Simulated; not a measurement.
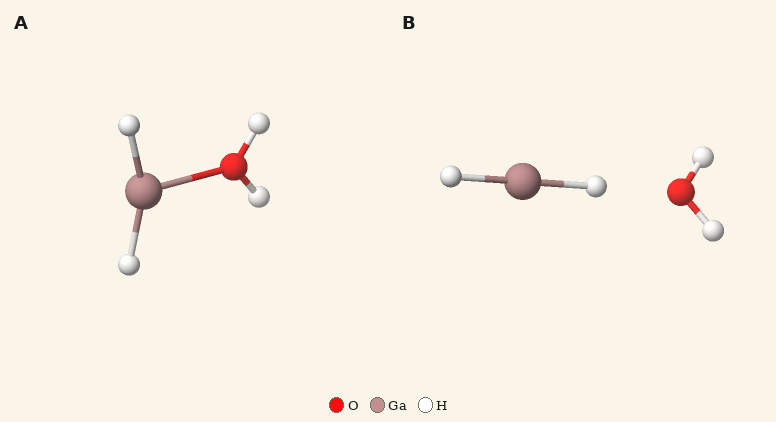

2 stationary structures of one formula. The species has charge +1 and is a spin singlet. Geometries: PBE0-D4/def2-TZVP. Electronic energies: RHF-CCSD(T) (frozen core)/def2-TZVPP, without zero-point energy. No frequency run is at hand to confirm each as a minimum.

### Rank them by energy, lowest first.

A is lowest (C2v); B lies 1.350 eV above it.

Of two timed runs behind this (CCSD(T)/def2-TZVPP; inputs of 6 atoms), the shorter needed 9.5 s of wall time and the longer 11 s, on 2 threads of Arm Neoverse V2. The hosts were shared with other jobs. The program was a development build.
